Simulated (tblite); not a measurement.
# Geometry relaxation, with input and output: C3H9NO2Si

- system: C3H9NO2Si
- method: GFN2-xTB geometry optimisation, gas phase (tblite 0.8.0)

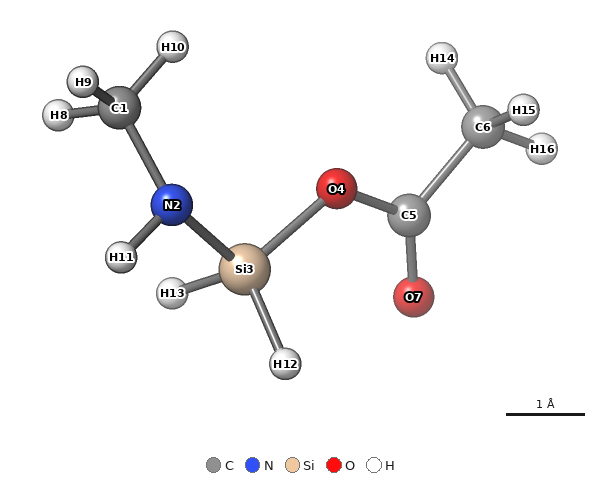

Figure 1. The starting structure (ball-and-stick view, seen at a tilt; atoms are numbered from 1 in the order of the input).

### Input file
```
{"job": {"xc": "GFN2-xTB", "basis": "xTB", "kind": "relax"}, "charge": 0, "multiplicity": 1}
C     -2.186600     1.411000    -0.516900
N     -2.017000     0.300900     0.385600
Si    -0.848400    -0.940300     0.190600
O      0.617900    -0.198300     0.152300
C      1.770600    -0.897900     0.013600
C      2.932600     0.046500     0.037400
O      1.881100    -2.102500    -0.147700
H     -2.512300     1.081700    -1.502700
H     -2.959900     2.082700    -0.121500
H     -1.280200     1.998900    -0.620100
H     -2.915500    -0.151900     0.548000
H     -1.004700    -1.854000     1.340700
H     -1.176100    -1.586700    -1.091800
H      2.862800     0.763300    -0.783800
H      2.965100     0.573400     1.004100
H      3.863100    -0.517900    -0.067700
```

The first line tells a small driver script what to run in tblite; the rest is the geometry in Å.

Hardware: 1 CPU thread, shared host.

Launch command:
```bash
OMP_NUM_THREADS=1 python <driver script> task.json out
```

### What the program printed
```
step      E/eV     max force
  0    -649.54920    2.091
  1    -649.60983    2.024
  2    -649.65199    0.552
  3    -649.67029    0.437
  4    -649.68587    0.426
  5    -649.70098    0.411
  6    -649.71746    0.373
  7    -649.72989    0.364
  8    -649.74120    0.297
  9    -649.75083    0.248
 10    -649.75819    0.201
 11    -649.76316    0.170
 12    -649.76681    0.144
 13    -649.76972    0.144
 14    -649.77205    0.133
 15    -649.77388    0.104
 16    -649.77541    0.095
 17    -649.77674    0.095
 18    -649.77781    0.094
 19    -649.77876    0.072
 20    -649.77978    0.082
 21    -649.78087    0.095
 22    -649.78185    0.097
 23    -649.78268    0.089
 24    -649.78355    0.089
 25    -649.78474    0.099
 26    -649.78618    0.097
 27    -649.78746    0.093
 28    -649.78843    0.097
 29    -649.78946    0.099
 30    -649.79085    0.100
 31    -649.79267    0.128
 32    -649.79457    0.129
 33    -649.79609    0.094
 34    -649.79711    0.072
 35    -649.79788    0.074
 36    -649.79868    0.064
 37    -649.79955    0.066
 38    -649.80040    0.063
 39    -649.80117    0.066
 40    -649.80177    0.080
 41    -649.80229    0.076
 42    -649.80282    0.066
 43    -649.80351    0.057
 44    -649.80386    0.054
 45    -649.80441    0.059
 46    -649.80507    0.072
 47    -649.80600    0.072
 48    -649.80687    0.070
 49    -649.80754    0.071
 50    -649.80810    0.083
 51    -649.80848    0.068
 52    -649.80896    0.060
 53    -649.80926    0.041
 54    -649.80945    0.023
 55    -649.80945    0.023
 56    -649.80950    0.019
 57    -649.80959    0.017
 58    -649.80962    0.024
 59    -649.80965    0.015
 60    -649.80969    0.018
 61    -649.80973    0.018
 62    -649.80978    0.021
 63    -649.80981    0.015
 64    -649.80983    0.012
 65    -649.80986    0.017
 66    -649.80990    0.017
 67    -649.80994    0.017
 68    -649.80998    0.018
 69    -649.81002    0.017
 70    -649.81007    0.020
 71    -649.81013    0.022
 72    -649.81019    0.019
 73    -649.81025    0.022
 74    -649.81031    0.020
 75    -649.81037    0.017
 76    -649.81042    0.019
 77    -649.81047    0.017
 78    -649.81052    0.017
 79    -649.81057    0.018
 80    -649.81061    0.016
 81    -649.81064    0.013
 82    -649.81067    0.012
 83    -649.81068    0.012
 84    -649.81070    0.012
 85    -649.81072    0.012
 86    -649.81073    0.010
 87    -649.81075    0.009
 88    -649.81076    0.008
 89    -649.81078    0.009
 90    -649.81079    0.010
 91    -649.81080    0.009
 92    -649.81081    0.013
 93    -649.81084    0.014
 94    -649.81087    0.013
 95    -649.81090    0.014
 96    -649.81092    0.013
 97    -649.81094    0.011
 98    -649.81096    0.011
 99    -649.81099    0.012
100    -649.81101    0.012
101    -649.81103    0.010
102    -649.81104    0.009
103    -649.81105    0.009
104    -649.81107    0.011
105    -649.81109    0.011
106    -649.81111    0.011
107    -649.81113    0.011
108    -649.81115    0.011
109    -649.81117    0.015
110    -649.81118    0.015
111    -649.81120    0.010
112    -649.81122    0.010
113    -649.81124    0.010
114    -649.81126    0.013
115    -649.81129    0.010
116    -649.81131    0.011
117    -649.81132    0.008
118    -649.81133    0.008
119    -649.81134    0.008
120    -649.81135    0.009
121    -649.81137    0.011
122    -649.81139    0.007
123    -649.81139    0.005
124    -649.81139    0.005
125    -649.81140    0.003
```

### Trajectory as extended XYZ (Å, eV, eV/Å), 12 frames, from step=0 to step=125
```
16
Properties=species:S:1:pos:R:3:forces:R:3 step=0 energy=-649.54920
C    -2.1866    1.4110   -0.5169   -0.4810   0.4300   0.0420
N    -2.0170    0.3009    0.3856   -0.2470  -0.2020   0.4220
Si   -0.8484   -0.9403    0.1906   -0.5360  -0.5760  -0.1150
O     0.6179   -0.1983    0.1523    0.7400  -1.0910  -0.1100
C     1.7706   -0.8979    0.0136   -0.1170  -0.6660  -0.3320
C     2.9326    0.0465    0.0374    0.6640   0.0040   0.3060
O     1.8811   -2.1025   -0.1477   -0.7800   1.9020   0.3810
H    -2.5123    1.0817   -1.5027    0.0180   0.0220  -0.2600
H    -2.9599    2.0827   -0.1215    0.0980  -0.0910  -0.0160
H    -1.2802    1.9989   -0.6201    0.2090  -0.2190   0.0690
H    -2.9155   -0.1519    0.5480    0.2190   0.4060   0.1030
H    -1.0047   -1.8540    1.3407    0.1580   0.3030  -0.2830
H    -1.1761   -1.5867   -1.0918    0.4440  -0.1920   0.0270
H     2.8628    0.7633   -0.7838   -0.1120  -0.0380   0.2500
H     2.9651    0.5734    1.0041   -0.1420  -0.0530  -0.4580
H     3.8631   -0.5179   -0.0677   -0.1350   0.0610  -0.0260
16
Properties=species:S:1:pos:R:3:forces:R:3 step=11 energy=-649.76316
C    -2.1920    1.4129   -0.5138    0.0140  -0.0420  -0.0250
N    -2.0378    0.2714    0.3692    0.0510   0.0060  -0.0350
Si   -0.8895   -0.9890    0.1227   -0.0200  -0.0030   0.0210
O     0.5884   -0.2132    0.1245   -0.1230   0.0050  -0.0380
C     1.7343   -0.8698    0.0073   -0.0230   0.0180  -0.0540
C     2.9289    0.0459    0.0423    0.0730   0.0650  -0.0050
O     1.7962   -2.0635   -0.1227   -0.0500   0.0860   0.0480
H    -2.5124    1.1162   -1.5173    0.0110   0.0320  -0.0590
H    -2.9388    2.0991   -0.1143    0.0680   0.0090   0.0760
H    -1.2385    1.9318   -0.5894   -0.0010  -0.0340  -0.0200
H    -2.9421   -0.0422    0.6906    0.1160  -0.0550   0.0160
H    -0.9781   -1.8192    1.3140   -0.0190  -0.0350  -0.0180
H    -0.9926   -1.7172   -1.1482    0.0330   0.0340   0.0690
H     2.8646    0.7766   -0.7580   -0.1020   0.0410  -0.0770
H     2.9563    0.5883    0.9813   -0.0890   0.0330   0.1170
H     3.8457   -0.5190   -0.0680    0.0630  -0.1570  -0.0140
16
Properties=species:S:1:pos:R:3:forces:R:3 step=22 energy=-649.78185
C    -2.1676    1.4051   -0.5170   -0.0120   0.0180  -0.0070
N    -2.0122    0.2554    0.3516   -0.0580   0.0080   0.0030
Si   -0.8789   -1.0107    0.1154   -0.0710   0.0140  -0.0170
O     0.5608   -0.1766    0.0965    0.0300   0.0400  -0.0100
C     1.7015   -0.8398    0.0036   -0.0320   0.0130   0.0320
C     2.9078    0.0584    0.0395    0.0210   0.0000   0.0130
O     1.7419   -2.0382   -0.0879    0.0490   0.0020   0.0060
H    -2.5243    1.1425   -1.5196   -0.0120  -0.0460   0.0300
H    -2.8822    2.1029   -0.0775    0.0940   0.0130   0.0180
H    -1.2023    1.8972   -0.6187   -0.0040  -0.0100   0.0080
H    -2.9006   -0.0494    0.7168   -0.0150   0.0040  -0.0330
H    -0.9792   -1.8437    1.3024    0.0310  -0.0150   0.0060
H    -0.9539   -1.7478   -1.1448   -0.0090  -0.0260  -0.0270
H     2.8463    0.7936   -0.7586   -0.0250  -0.0050  -0.0350
H     2.9253    0.5955    0.9854   -0.0090  -0.0150   0.0140
H     3.8100   -0.5356   -0.0671    0.0200   0.0060  -0.0010
16
Properties=species:S:1:pos:R:3:forces:R:3 step=34 energy=-649.79711
C    -2.1240    1.3975   -0.4988    0.0110  -0.0090  -0.0490
N    -2.0282    0.2314    0.3560    0.0040   0.0020  -0.0430
Si   -0.8914   -1.0281    0.0951    0.0130  -0.0160   0.0080
O     0.5300   -0.1541    0.0379   -0.0410  -0.0560   0.0190
C     1.6732   -0.8159    0.0203    0.0300   0.0080   0.0180
C     2.8776    0.0855    0.0439   -0.0120  -0.0080  -0.0230
O     1.7228   -2.0178   -0.0063    0.0020   0.0150   0.0100
H    -2.5927    1.1685   -1.4610   -0.0410   0.0200  -0.0280
H    -2.7077    2.1780   -0.0087    0.0480  -0.0180   0.0390
H    -1.1198    1.7672   -0.6896    0.0030   0.0230   0.0230
H    -2.9420   -0.0692    0.6556   -0.0110  -0.0270   0.0280
H    -0.9200   -1.8773    1.2738   -0.0300   0.0290   0.0250
H    -0.9654   -1.7803   -1.1587   -0.0200   0.0120  -0.0180
H     2.8003    0.8102   -0.7641    0.0310  -0.0070   0.0300
H     2.9026    0.6267    0.9884   -0.0130  -0.0160  -0.0370
H     3.7769   -0.5135   -0.0637    0.0250   0.0460  -0.0040
16
Properties=species:S:1:pos:R:3:forces:R:3 step=45 energy=-649.80441
C    -2.1021    1.3951   -0.4983   -0.0010  -0.0130   0.0010
N    -2.0435    0.2008    0.3167    0.0170   0.0000   0.0330
Si   -0.9002   -1.0549    0.0845   -0.0180  -0.0100  -0.0080
O     0.5185   -0.1761    0.0220   -0.0140  -0.0050   0.0010
C     1.6746   -0.8163    0.0332   -0.0320  -0.0230  -0.0310
C     2.8641    0.1053    0.0379   -0.0100  -0.0180   0.0140
O     1.7414   -2.0173    0.0489    0.0470  -0.0130   0.0020
H    -2.6472    1.2348   -1.4338   -0.0320   0.0190  -0.0100
H    -2.5866    2.2006    0.0560    0.0160   0.0000  -0.0050
H    -1.0845    1.6900   -0.7393   -0.0030   0.0400   0.0050
H    -2.9575   -0.0818    0.6338    0.0180   0.0120  -0.0230
H    -0.9348   -1.8714    1.2875   -0.0190   0.0010  -0.0350
H    -0.9844   -1.7989   -1.1760    0.0290  -0.0200   0.0470
H     2.7815    0.8282   -0.7702   -0.0220  -0.0080   0.0180
H     2.8767    0.6449    0.9826    0.0130   0.0320  -0.0100
H     3.7764   -0.4741   -0.0652    0.0120   0.0080  -0.0010
16
Properties=species:S:1:pos:R:3:forces:R:3 step=56 energy=-649.80950
C    -2.0862    1.4076   -0.4947    0.0090   0.0060   0.0020
N    -2.0382    0.1929    0.2899    0.0000  -0.0020  -0.0100
Si   -0.9098   -1.0786    0.0743   -0.0110  -0.0040   0.0020
O     0.5153   -0.2161    0.0123   -0.0090   0.0000   0.0090
C     1.6843   -0.8324    0.0436   -0.0060  -0.0030   0.0000
C     2.8494    0.1216    0.0385   -0.0020  -0.0040  -0.0030
O     1.7845   -2.0301    0.0806    0.0090   0.0030   0.0030
H    -2.6960    1.2982   -1.3977    0.0010   0.0060   0.0070
H    -2.4971    2.2193    0.1086   -0.0140   0.0080  -0.0100
H    -1.0741    1.6700   -0.7892    0.0150   0.0030  -0.0010
H    -2.9573   -0.0802    0.5997    0.0030  -0.0030   0.0060
H    -0.9813   -1.8813    1.2846    0.0080  -0.0090  -0.0070
H    -0.9749   -1.8578   -1.1647    0.0000   0.0010   0.0080
H     2.7399    0.8342   -0.7752   -0.0050  -0.0060  -0.0020
H     2.8575    0.6756    0.9752   -0.0120  -0.0060  -0.0030
H     3.7764   -0.4340   -0.0656    0.0120   0.0120  -0.0010
16
Properties=species:S:1:pos:R:3:forces:R:3 step=68 energy=-649.80998
C    -2.0817    1.4102   -0.4950    0.0070   0.0010   0.0030
N    -2.0368    0.1946    0.2890    0.0010   0.0000   0.0000
Si   -0.9122   -1.0808    0.0768   -0.0030  -0.0040  -0.0010
O     0.5146   -0.2233    0.0193    0.0070  -0.0030  -0.0020
C     1.6850   -0.8378    0.0449    0.0090  -0.0010   0.0020
C     2.8450    0.1222    0.0362    0.0010   0.0110   0.0000
O     1.7903   -2.0349    0.0814   -0.0050   0.0040  -0.0020
H    -2.6861    1.3014   -1.4019    0.0030  -0.0010   0.0090
H    -2.4984    2.2211    0.1056   -0.0060   0.0010  -0.0060
H    -1.0683    1.6750   -0.7835    0.0110  -0.0030   0.0020
H    -2.9556   -0.0749    0.6024   -0.0020  -0.0020   0.0010
H    -0.9787   -1.8930    1.2805   -0.0120   0.0000   0.0120
H    -0.9772   -1.8590   -1.1615   -0.0050  -0.0060  -0.0160
H     2.7291    0.8317   -0.7791   -0.0020  -0.0010  -0.0120
H     2.8450    0.6796    0.9707    0.0020   0.0000   0.0060
H     3.7784   -0.4232   -0.0657   -0.0080   0.0030   0.0030
16
Properties=species:S:1:pos:R:3:forces:R:3 step=79 energy=-649.81057
C    -2.0651    1.4110   -0.4911    0.0050  -0.0010   0.0040
N    -2.0304    0.1962    0.2944   -0.0110  -0.0100   0.0050
Si   -0.9204   -1.0915    0.0771    0.0020  -0.0030   0.0000
O     0.5106   -0.2435    0.0261    0.0070   0.0140  -0.0040
C     1.6877   -0.8452    0.0469   -0.0030  -0.0020  -0.0030
C     2.8341    0.1309    0.0321    0.0030   0.0050  -0.0020
O     1.8076   -2.0406    0.0800    0.0010  -0.0150   0.0030
H    -2.6534    1.2995   -1.4078    0.0030   0.0010  -0.0050
H    -2.4953    2.2211    0.1005   -0.0050   0.0060   0.0070
H    -1.0474    1.6784   -0.7608    0.0130  -0.0030  -0.0060
H    -2.9522   -0.0663    0.6050   -0.0100  -0.0010   0.0010
H    -1.0010   -1.9042    1.2802   -0.0040  -0.0030  -0.0050
H    -0.9906   -1.8628   -1.1669   -0.0020   0.0010   0.0100
H     2.7076    0.8272   -0.7928    0.0050   0.0130  -0.0110
H     2.8248    0.6991    0.9597   -0.0040   0.0070   0.0070
H     3.7758   -0.4005   -0.0627    0.0010  -0.0090   0.0000
16
Properties=species:S:1:pos:R:3:forces:R:3 step=90 energy=-649.81079
C    -2.0571    1.4101   -0.4881    0.0020  -0.0010   0.0040
N    -2.0330    0.1943    0.2967    0.0000  -0.0060  -0.0010
Si   -0.9243   -1.0947    0.0796    0.0040  -0.0030  -0.0030
O     0.5079   -0.2476    0.0250   -0.0030  -0.0010   0.0050
C     1.6876   -0.8450    0.0453   -0.0040  -0.0010   0.0000
C     2.8306    0.1358    0.0283   -0.0030   0.0000   0.0010
O     1.8130   -2.0398    0.0817   -0.0050  -0.0030   0.0000
H    -2.6374    1.3011   -1.4106    0.0030   0.0020   0.0020
H    -2.4904    2.2208    0.1005    0.0030   0.0040   0.0000
H    -1.0356    1.6732   -0.7489    0.0000   0.0020  -0.0020
H    -2.9576   -0.0640    0.6029   -0.0010  -0.0050  -0.0020
H    -1.0105   -1.9123    1.2793    0.0060   0.0070  -0.0030
H    -0.9963   -1.8649   -1.1646   -0.0010  -0.0010   0.0020
H     2.7062    0.8282   -0.8006    0.0000   0.0010  -0.0010
H     2.8152    0.7078    0.9537    0.0010   0.0070  -0.0010
H     3.7740   -0.3942   -0.0600   -0.0020  -0.0010   0.0000
16
Properties=species:S:1:pos:R:3:forces:R:3 step=102 energy=-649.81104
C    -2.0446    1.4093   -0.4823    0.0000   0.0000   0.0010
N    -2.0368    0.1878    0.2944   -0.0020   0.0010  -0.0050
Si   -0.9269   -1.1007    0.0809   -0.0040   0.0030   0.0020
O     0.5005   -0.2459    0.0268    0.0030  -0.0050  -0.0050
C     1.6808   -0.8411    0.0459    0.0030  -0.0050  -0.0010
C     2.8227    0.1407    0.0247   -0.0010   0.0000  -0.0010
O     1.8079   -2.0358    0.0825   -0.0040  -0.0020   0.0010
H    -2.6168    1.3112   -1.4109    0.0000   0.0030   0.0060
H    -2.4762    2.2202    0.1076    0.0020  -0.0040   0.0000
H    -1.0186    1.6653   -0.7322   -0.0030   0.0050   0.0010
H    -2.9660   -0.0695    0.5868    0.0000  -0.0020  -0.0020
H    -1.0040   -1.9159    1.2822   -0.0040   0.0010   0.0040
H    -0.9998   -1.8738   -1.1615    0.0070   0.0000   0.0010
H     2.7019    0.8224   -0.8139    0.0040  -0.0020  -0.0010
H     2.8020    0.7256    0.9420    0.0010  -0.0020  -0.0030
H     3.7663   -0.3908   -0.0529   -0.0010   0.0090   0.0020
16
Properties=species:S:1:pos:R:3:forces:R:3 step=113 energy=-649.81124
C    -2.0363    1.4117   -0.4755    0.0000   0.0000  -0.0040
N    -2.0407    0.1816    0.2874   -0.0010   0.0030  -0.0040
Si   -0.9286   -1.1062    0.0827   -0.0010   0.0060  -0.0010
O     0.4972   -0.2489    0.0243    0.0030   0.0050   0.0010
C     1.6783   -0.8423    0.0442    0.0000  -0.0030   0.0090
C     2.8173    0.1432    0.0195   -0.0060   0.0010   0.0000
O     1.8062   -2.0366    0.0856    0.0100  -0.0020  -0.0020
H    -2.6026    1.3266   -1.4089   -0.0050   0.0040   0.0020
H    -2.4671    2.2189    0.1202   -0.0010  -0.0060   0.0000
H    -1.0075    1.6650   -0.7164    0.0000   0.0020   0.0040
H    -2.9739   -0.0763    0.5667    0.0030  -0.0010  -0.0010
H    -1.0068   -1.9126    1.2902   -0.0010  -0.0020  -0.0030
H    -0.9923   -1.8858   -1.1561   -0.0050  -0.0040   0.0030
H     2.6991    0.8136   -0.8284    0.0060  -0.0020  -0.0040
H     2.7849    0.7399    0.9288    0.0060  -0.0020  -0.0020
H     3.7651   -0.3829   -0.0442   -0.0100   0.0020   0.0020
16
Properties=species:S:1:pos:R:3:forces:R:3 step=125 energy=-649.81140
C    -2.0309    1.4154   -0.4703    0.0000   0.0000   0.0000
N    -2.0446    0.1764    0.2775    0.0000  -0.0010   0.0020
Si   -0.9306   -1.1111    0.0835    0.0020   0.0000  -0.0010
O     0.4949   -0.2535    0.0252    0.0000   0.0000   0.0010
C     1.6782   -0.8428    0.0456    0.0000  -0.0030   0.0000
C     2.8137    0.1465    0.0154    0.0000  -0.0010   0.0000
O     1.8118   -2.0365    0.0889   -0.0010   0.0020   0.0020
H    -2.5927    1.3448   -1.4076   -0.0020  -0.0010  -0.0010
H    -2.4623    2.2162    0.1333   -0.0020   0.0000   0.0010
H    -0.9998    1.6680   -0.7014    0.0010   0.0000   0.0000
H    -2.9802   -0.0826    0.5473   -0.0020   0.0010  -0.0010
H    -1.0109   -1.9124    1.2947    0.0010   0.0010  -0.0020
H    -0.9926   -1.9008   -1.1490   -0.0010   0.0020  -0.0010
H     2.7006    0.8036   -0.8436    0.0010  -0.0010  -0.0010
H     2.7751    0.7562    0.9156    0.0000   0.0010  -0.0010
H     3.7626   -0.3786   -0.0348    0.0010   0.0000   0.0010
```

### Summary

- outcome: converged
- total energy: −649.8114 eV
- wall time: 1.1 s
- peak memory: 0.18 GiB

Hardware used: one thread of Arm Neoverse N1. The machine was shared with other jobs.
